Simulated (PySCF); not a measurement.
## Geometry relaxation, with input and output: SiH₆SO (part 1 of 4)

SiH₆SO, computed with RKS PBE0-D4/def2-TZVP, density fitting (PySCF 2.14.0).

The geometry is a transition state displaced along its imaginary mode. The reaction was set up to form Si1–O7 and S2–H6 and to break Si1–S2 and H6–O7 (atoms counted from 1 in the order of the input); sticks are drawn by distance alone. The run did not end well.

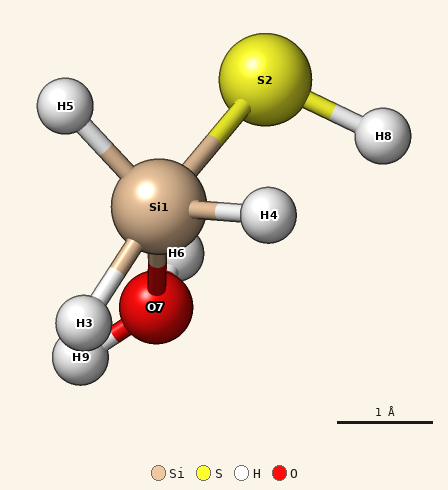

Fig. 1: The structure as given in the input (ball-and-stick view, seen at an oblique angle; atoms are numbered from 1 in the order of the input).

### Outcome

- outcome: not converged
- total energy: −20850.6832 eV
- largest force (length of the vector) at the end: 0.021 eV/Å
- hardware: 4 threads of Arm Neoverse V2, 23 GiB of memory available, shared host
- wall time: 9.2 min (CPU time 33 min)
- peak memory: 1.4 GiB

The run did not converge. Its last values are not results.

### Input
```python
import json, numpy as np
from pyscf import gto, scf, dft, mp, cc
EV, BOHR = 27.211386245988, 0.529177210903
mol = gto.M(atom="""
Si 0.251038 0.796910 -0.041425
S 1.251868 -1.009985 0.917994
H -0.779499 1.575362 -0.878847
H 0.057266 1.539613 1.269206
H 1.477214 1.104676 -0.790611
H -0.459445 -1.402247 -0.433919
O -0.927743 -0.700491 -0.584457
H 0.459359 -1.224536 2.017382
H -1.329958 -0.679302 -1.475322
""", basis="def2-tzvp", charge=0, spin=0, max_memory=8670, verbose=0)
def mean_field(mol, dm=None):
    mf = dft.RKS(mol, xc="pbe0").density_fit()
    mf.conv_tol = 1e-9; mf.grids.level = 4
    mf.kernel(dm0=dm)
    if not mf.converged: mf = mf.newton().run(mf.mo_coeff, mf.mo_occ)
    assert mf.converged
    return mf
def d4(mol):
    from pyscf.dispersion.dftd4 import DFTD4Dispersion
    real = gto.M(atom=[(mol.atom_pure_symbol(i), mol.atom_coord(i)) for i in range(9)], unit='B', charge=mol.charge, spin=None, basis='def2-svp', verbose=0)
    r = DFTD4Dispersion(real, xc="pbe0", atm=True).get_dispersion(grad=True); return r["energy"], r["gradient"]
def energy_and_gradient(mol, dm=None):
    mf = mean_field(mol, dm); e, g = d4(mol)
    return mf, (mf.e_tot + e) * EV, (mf.nuc_grad_method().kernel()[:9] + g) * EV / BOHR
out = {}
# rational-function steps on a BFGS-updated Hessian; the first Hessian (eV/A^2) comes from GFN2-xTB
H = np.load("h0.npy"); x = mol.atom_coords(unit="A").ravel(); dm = old = None; trust = 0.2; steps = []
for it in range(90):
    mol.set_geom_(x.reshape(-1, 3), unit="A"); mf, e, g = energy_and_gradient(mol, dm); g = g.ravel(); dm = mf.make_rdm1()
    print(f"relax step {it + 1}: E = {e:.6f} eV, largest force component {abs(g).max():.4f} eV/A", flush=True); steps.append([e, x.reshape(-1, 3).tolist(), (-g).reshape(-1, 3).tolist()])
    if abs(g).max() < 0.008: out['converged'] = True; break
    if old is not None:
        s, z = x - old[0], g - old[1]
        if s @ z > 1e-8: H = H + np.outer(z, z) / (s @ z) - np.outer(H @ s, H @ s) / (s @ H @ s)
        trust = max(0.03, trust / 2) if e > old[2] + 1e-4 else min(0.35, trust * 1.3)
    w, V = np.linalg.eigh(H); w = np.maximum(abs(w), 0.08); f = V.T @ g; M = np.diag(np.append(w, 0.0)); M[-1, :-1] = M[:-1, -1] = f
    dx = V @ (-f / (w - np.linalg.eigvalsh(M)[0])); big = np.linalg.norm(dx.reshape(-1, 3), axis=1).max(); dx *= min(1, trust / big)
    old = (x, g, e); x = x + dx
out.update(energy=e, forces=steps[-1][2], positions=steps[-1][1], steps=steps)
out['s2'] = mf.spin_square()[0]; out['nelec'] = mol.nelec
print(f"Total energy {out['energy']:.6f} eV, <S^2> {out['s2']:.4f}")
json.dump(out, open("out.json", "w"), default=float)
```

Command:
```bash
OMP_NUM_THREADS=4 python run.py
```

### What the program printed
```
24 eV, largest force component 1.0096 eV/A
relax step 10: E = -20850.548632 eV, largest force component 0.9909 eV/A
relax step 11: E = -20850.565211 eV, largest force component 1.0640 eV/A
relax step 12: E = -20850.570121 eV, largest force component 0.5494 eV/A
relax step 13: E = -20850.579855 eV, largest force component 0.5271 eV/A
relax step 14: E = -20850.597123 eV, largest force component 0.3583 eV/A
relax step 15: E = -20850.596230 eV, largest force component 0.2890 eV/A
relax step 16: E = -20850.607678 eV, largest force component 0.1423 eV/A
relax step 17: E = -20850.612191 eV, largest force component 0.2944 eV/A
relax step 18: E = -20850.617350 eV, largest force component 0.2914 eV/A
relax step 19: E = -20850.623986 eV, largest force component 0.1813 eV/A
relax step 20: E = -20850.630182 eV, largest force component 0.1166 eV/A
relax step 21: E = -20850.634072 eV, largest force component 0.4771 eV/A
relax step 22: E = -20850.631506 eV, largest force component 0.9040 eV/A
relax step 23: E = -20850.632694 eV, largest force component 0.3846 eV/A
relax step 24: E = -20850.650065 eV, largest force component 0.2987 eV/A
relax step 25: E = -20850.652856 eV, largest force component 0.2026 eV/A
relax step 26: E = -20850.656760 eV, largest force component 0.3281 eV/A
relax step 27: E = -20850.659830 eV, largest force component 0.0732 eV/A
relax step 28: E = -20850.662033 eV, largest force component 0.1363 eV/A
relax step 29: E = -20850.664992 eV, largest force component 0.1481 eV/A
relax step 30: E = -20850.666228 eV, largest force component 0.1163 eV/A
relax step 31: E = -20850.667329 eV, largest force component 0.0921 eV/A
relax step 32: E = -20850.668325 eV, largest force component 0.0327 eV/A
relax step 33: E = -20850.669152 eV, largest force component 0.0711 eV/A
relax step 34: E = -20850.669663 eV, largest force component 0.0662 eV/A
relax step 35: E = -20850.669929 eV, largest force component 0.0295 eV/A
relax step 36: E = -20850.670086 eV, largest force component 0.0177 eV/A
relax step 37: E = -20850.670233 eV, largest force component 0.0207 eV/A
relax step 38: E = -20850.670362 eV, largest force component 0.0289 eV/A
relax step 39: E = -20850.670544 eV, largest force component 0.0297 eV/A
relax step 40: E = -20850.670791 eV, largest force component 0.0299 eV/A
relax step 41: E = -20850.671008 eV, largest force component 0.0346 eV/A
relax step 42: E = -20850.671246 eV, largest force component 0.0313 eV/A
relax step 43: E = -20850.671466 eV, largest force component 0.0470 eV/A
relax step 44: E = -20850.671706 eV, largest force component 0.0256 eV/A
relax step 45: E = -20850.671855 eV, largest force component 0.1429 eV/A
relax step 46: E = -20850.672223 eV, largest force component 0.0732 eV/A
relax step 47: E = -20850.672653 eV, largest force component 0.0541 eV/A
relax step 48: E = -20850.673033 eV, largest force component 0.0641 eV/A
relax step 49: E = -20850.673453 eV, largest force component 0.0290 eV/A
relax step 50: E = -20850.673726 eV, largest force component 0.1576 eV/A
relax step 51: E = -20850.674109 eV, largest force component 0.0656 eV/A
relax step 52: E = -20850.674493 eV, largest force component 0.0227 eV/A
relax step 53: E = -20850.674937 eV, largest force component 0.0571 eV/A
relax step 54: E = -20850.675423 eV, largest force component 0.0551 eV/A
relax step 55: E = -20850.675991 eV, largest force component 0.0435 eV/A
relax step 56: E = -20850.676605 eV, largest force component 0.0523 eV/A
relax step 57: E = -20850.676227 eV, largest force component 0.1757 eV/A
relax step 58: E = -20850.677606 eV, largest force component 0.1040 eV/A
relax step 59: E = -20850.677877 eV, largest force component 0.0501 eV/A
relax step 60: E = -20850.678399 eV, largest force component 0.0807 eV/A
relax step 61: E = -20850.678757 eV, largest force component 0.0500 eV/A
relax step 62: E = -20850.679168 eV, largest force component 0.1034 eV/A
relax step 63: E = -20850.678673 eV, largest force component 0.1100 eV/A
relax step 64: E = -20850.679902 eV, largest force component 0.0843 eV/A
relax step 65: E = -20850.680114 eV, largest force component 0.0760 eV/A
relax step 66: E = -20850.680404 eV, largest force component 0.0366 eV/A
relax step 67: E = -20850.680677 eV, largest force component 0.0499 eV/A
relax step 68: E = -20850.680878 eV, largest force component 0.0317 eV/A
relax step 69: E = -20850.681092 eV, largest force component 0.0259 eV/A
relax step 70: E = -20850.681235 eV, largest force component 0.0458 eV/A
relax step 71: E = -20850.681395 eV, largest force component 0.0218 eV/A
relax step 72: E = -20850.681566 eV, largest force component 0.0158 eV/A
relax step 73: E = -20850.681728 eV, largest force component 0.0270 eV/A
relax step 74: E = -20850.681901 eV, largest force component 0.0289 eV/A
relax step 75: E = -20850.682100 eV, largest force component 0.0257 eV/A
relax step 76: E = -20850.682273 eV, largest force component 0.0488 eV/A
relax step 77: E = -20850.682479 eV, largest force component 0.0227 eV/A
relax step 78: E = -20850.682569 eV, largest force component 0.0312 eV/A
relax step 79: E = -20850.682593 eV, largest force component 0.0441 eV/A
relax step 80: E = -20850.682726 eV, largest force component 0.0226 eV/A
relax step 81: E = -20850.682775 eV, largest force component 0.0158 eV/A
relax step 82: E = -20850.682831 eV, largest force component 0.0190 eV/A
relax step 83: E = -20850.682886 eV, largest force component 0.0197 eV/A
relax step 84: E = -20850.682934 eV, largest force component 0.0144 eV/A
relax step 85: E = -20850.682991 eV, largest force component 0.0109 eV/A
relax step 86: E = -20850.683059 eV, largest force component 0.0094 eV/A
relax step 87: E = -20850.683104 eV, largest force component 0.0192 eV/A
relax step 88: E = -20850.683129 eV, largest force component 0.0159 eV/A
relax step 89: E = -20850.683151 eV, largest force component 0.0290 eV/A
relax step 90: E = -20850.683173 eV, largest force component 0.0177 eV/A
```

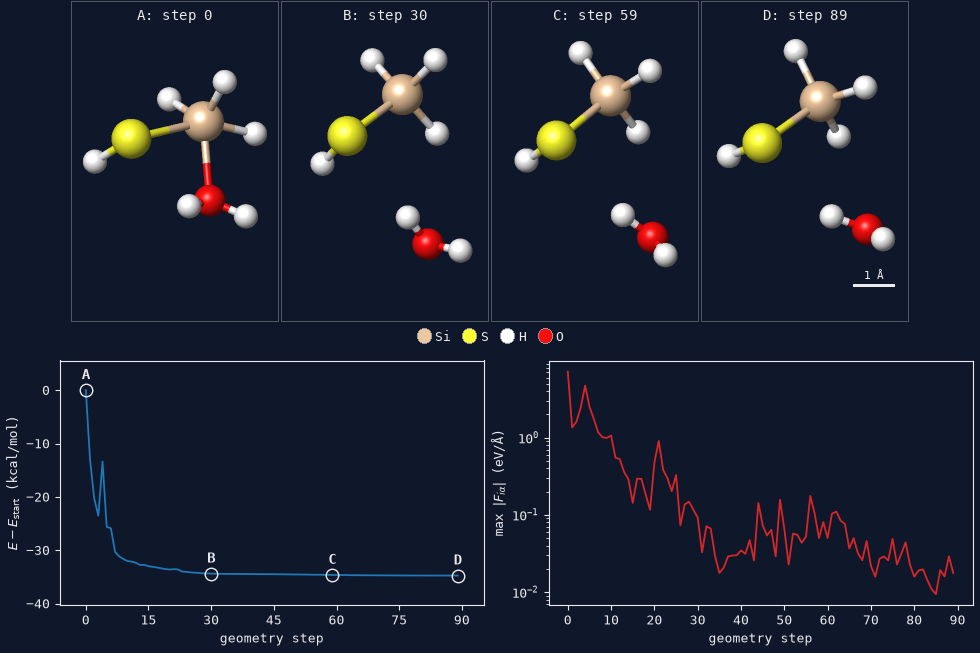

Fig. 2: Frames of the relaxation (ball-and-stick view, seen at a tilt) above the curves, on which the letters mark them (steps are counted from 0).

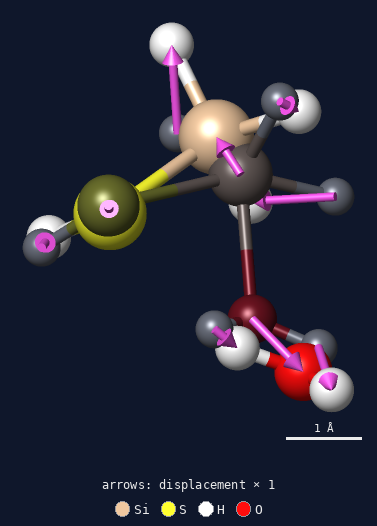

Fig. 3: Start (faint) and end (solid) with the displacements as pink arrows, at true length (ball-and-stick view, seen at a tilt). The two geometries are laid on each other by the best rigid fit. The relaxation stopped without meeting its thresholds, so the last structure isn't shown to be converged. The largest move after the best rigid fit is that of H4, 1.25 Å. By element the largest moves are H 1.25 Å, O 1.05 Å, Si 0.63 Å, S 0.34 Å. Among the contacts that change: Si1–O7 1.982 → 3.480 Å, Si1–S2 2.278 → 2.153 Å, H6–O7 0.857 → 0.965 Å, Si1–H3 1.539 → 1.480 Å. Bonds break: Si1–O7 (1.98 → 3.48 Å). Among the angles that change: S2–Si1–H3 157.6° → 111.0°, S2–Si1–H4 94.6° → 110.0°, S2–Si1–H5 90.8° → 104.6°. The energy falls by 34.8 kcal/mol in 89 geometry steps. The largest force component goes from 7.2 to 0.018 eV/Å. (Atoms are counted from 1 in the order of the input.)

```
Total energy -20850.683173 eV, <S^2> 0.0000
```

### Trajectory as extended XYZ (Å, eV, eV/Å), 86 of the 90 frames kept, from step=1 to step=90
```
9
Properties=species:S:1:pos:R:3:forces:R:3 step=1 energy=-20849.17615
Si    0.2510    0.7969   -0.0414   -0.5255   0.7918   0.8255
S     1.2519   -1.0100    0.9180    0.1624  -0.2958   0.7830
H    -0.7795    1.5754   -0.8788    0.2227  -0.3063   0.0901
H     0.0573    1.5396    1.2692    0.1120  -0.1733  -0.4305
H     1.4772    1.1047   -0.7906    0.2991   0.0468  -0.1899
H    -0.4594   -1.4022   -0.4339    4.4910  -7.1535   1.3835
O    -0.9277   -0.7005   -0.5845   -5.2328   6.8393  -2.4092
H     0.4594   -1.2245    2.0174    0.3091   0.2327  -0.6184
H    -1.3300   -0.6793   -1.4753    0.1622   0.0183   0.5662
9
Properties=species:S:1:pos:R:3:forces:R:3 step=2 energy=-20849.73514
Si    0.2933    0.8722    0.0359    0.3569  -0.1631  -0.1203
S     1.2678   -0.9694    0.9214    0.1135   0.1348  -0.2283
H    -0.7505    1.5218   -0.8241   -0.0474  -0.0964   0.0463
H     0.1255    1.6078    1.3031    0.0755   0.2219   0.1776
H     1.5236    1.1598   -0.7605   -0.0097   0.1414   0.1110
H    -0.5312   -1.5268   -0.4515    0.8433  -1.3522   0.0935
O    -1.0475   -0.7632   -0.6395   -1.0414   1.2061   0.0007
H     0.4616   -1.1686    1.9648   -0.2145   0.0197   0.1969
H    -1.3424   -0.7337   -1.5495   -0.0765  -0.1122  -0.2774
9
Properties=species:S:1:pos:R:3:forces:R:3 step=3 energy=-20850.05459
Si    0.4105    0.9527    0.1163    0.4159   0.9516   0.2813
S     1.2339   -0.8861    0.8941    0.0195  -0.2931   0.1514
H    -0.7416    1.4070   -0.7227    0.1414  -0.3080   0.1707
H     0.3079    1.7831    1.3634    0.0219  -0.0416  -0.2167
H     1.6253    1.3465   -0.6661   -0.1294   0.0265   0.0519
H    -0.6844   -1.7095   -0.5277    0.0493  -0.0140  -0.0185
O    -1.2070   -0.9204   -0.7047   -0.6026  -0.3578  -1.6132
H     0.3950   -1.0749    1.9320   -0.0032   0.0912  -0.1321
H    -1.3398   -0.8987   -1.6851    0.0872  -0.0547   1.3253
9
Properties=species:S:1:pos:R:3:forces:R:3 step=4 energy=-20850.19698
Si    0.5972    1.0738    0.2180   -0.7540   2.4746  -0.0292
S     1.2004   -0.8042    0.8228    0.1271  -1.4464   1.0205
H    -0.7169    1.2539   -0.5757    0.9882  -0.1648   0.5482
H     0.5529    1.9990    1.4508   -0.1480  -0.5512  -0.6150
H     1.7720    1.6129   -0.5553   -0.3162  -0.3039  -0.0520
H    -0.8637   -1.9322   -0.6287   -0.9674   1.5901  -0.0795
O    -1.4163   -1.1114   -0.7968    0.7546  -1.9910  -2.1697
H     0.3232   -0.9738    1.8697    0.4226   0.2063  -0.6809
H    -1.4494   -1.1182   -1.8053   -0.1068   0.1863   2.0575
9
Properties=species:S:1:pos:R:3:forces:R:3 step=5 energy=-20849.75620
Si    0.7321    1.1239    0.1988   -1.5285  -0.4716   1.5274
S     1.1674   -0.9860    0.7949   -1.1904   0.8289   1.3562
H    -0.5601    1.2902   -0.5485    0.5367  -0.1167   0.0267
H     0.4926    1.9344    1.4886    0.4282  -0.4733  -0.6593
H     1.8539    1.6312   -0.5489    0.7150   0.1343  -0.3912
H    -0.7428   -1.8704   -0.6931   -2.7462   3.5957  -1.0405
O    -1.4057   -1.0200   -0.8792    3.9266  -3.0221   4.7097
H     0.2201   -1.0256    1.8883    1.3390   0.1926  -1.6738
H    -1.7584   -1.0782   -1.7019   -1.4805  -0.6677  -3.8552
9
Properties=species:S:1:pos:R:3:forces:R:3 step=6 energy=-20850.28683
Si    0.6378    1.1060    0.2184    1.5583  -0.4359   1.5507
S     1.1695   -0.9469    0.8123   -0.1702   0.5934   0.0410
H    -0.5155    1.3719   -0.5356   -1.3300   0.0627  -0.8748
H     0.5431    1.9033    1.4889    0.0409  -0.1672  -0.2097
H     1.8265    1.5668   -0.5322    0.0923  -0.0383  -0.0867
H    -0.8436   -1.8705   -0.7158   -1.3038   2.3414  -0.1952
O    -1.3913   -1.0133   -0.8424    0.9750  -2.5246  -0.3955
H     0.3060   -1.0121    1.8507    0.1049   0.0603  -0.2255
H    -1.7337   -1.1059   -1.7453    0.0326   0.1083   0.3958
9
Properties=species:S:1:pos:R:3:forces:R:3 step=7 energy=-20850.29924
Si    0.6228    1.0963    0.2577   -0.9443   1.4487  -1.4984
S     1.2558   -0.7838    0.8537    0.9469  -1.1388  -0.2447
H    -0.6696    1.2774   -0.6295    1.2227  -0.2296   0.8774
H     0.4749    1.8963    1.4768   -0.0779   0.3022   0.2564
H     1.8040    1.5938   -0.5393   -0.3220  -0.0949   0.1951
H    -0.8350   -1.8728   -0.6374   -0.1327   0.2863  -0.1692
O    -1.3856   -1.0976   -0.8146   -0.5762  -0.5122  -1.7197
H     0.3696   -0.9528    1.8103   -0.5846  -0.0747   0.5578
H    -1.6382   -1.1577   -1.7789    0.4681   0.0131   1.7453
9
Properties=species:S:1:pos:R:3:forces:R:3 step=8 energy=-20850.49038
Si    0.6689    1.1299    0.2746   -0.0953   0.4542  -0.0563
S     1.2306   -0.8585    0.8222   -0.0793  -0.1478   0.2376
H    -0.5801    1.3139   -0.5415    0.3645  -0.1389   0.2757
H     0.5662    1.9448    1.5263   -0.0150  -0.0934  -0.1766
H     1.8440    1.5981   -0.5141   -0.0964  -0.0208   0.0250
H    -0.9026   -1.8936   -0.6946   -0.4827   0.8880  -0.1635
O    -1.4590   -1.1014   -0.8576    0.0565  -1.0030  -1.1309
H     0.3074   -0.9884    1.8010    0.1154   0.0292  -0.1863
H    -1.6768   -1.1459   -1.8174    0.2324   0.0324   1.1754
9
Properties=species:S:1:pos:R:3:forces:R:3 step=9 energy=-20850.52762
Si    0.7212    1.1385    0.3071    0.3946   0.5084   0.4726
S     1.2232   -0.8722    0.7804    0.1109  -0.3231   0.1717
H    -0.5021    1.3295   -0.4584   -0.3661  -0.0224  -0.2585
H     0.6148    1.9269    1.5783    0.0239  -0.1302  -0.1836
H     1.8896    1.6411   -0.4652   -0.0525  -0.0616  -0.0112
H    -0.9703   -1.9021   -0.7506   -0.5925   1.0096  -0.2085
O    -1.5433   -1.1165   -0.9056    0.3812  -0.9893  -0.2503
H     0.3131   -1.0116    1.7638    0.0240   0.0473  -0.1110
H    -1.7485   -1.1352   -1.8509    0.0767  -0.0386   0.3790
```
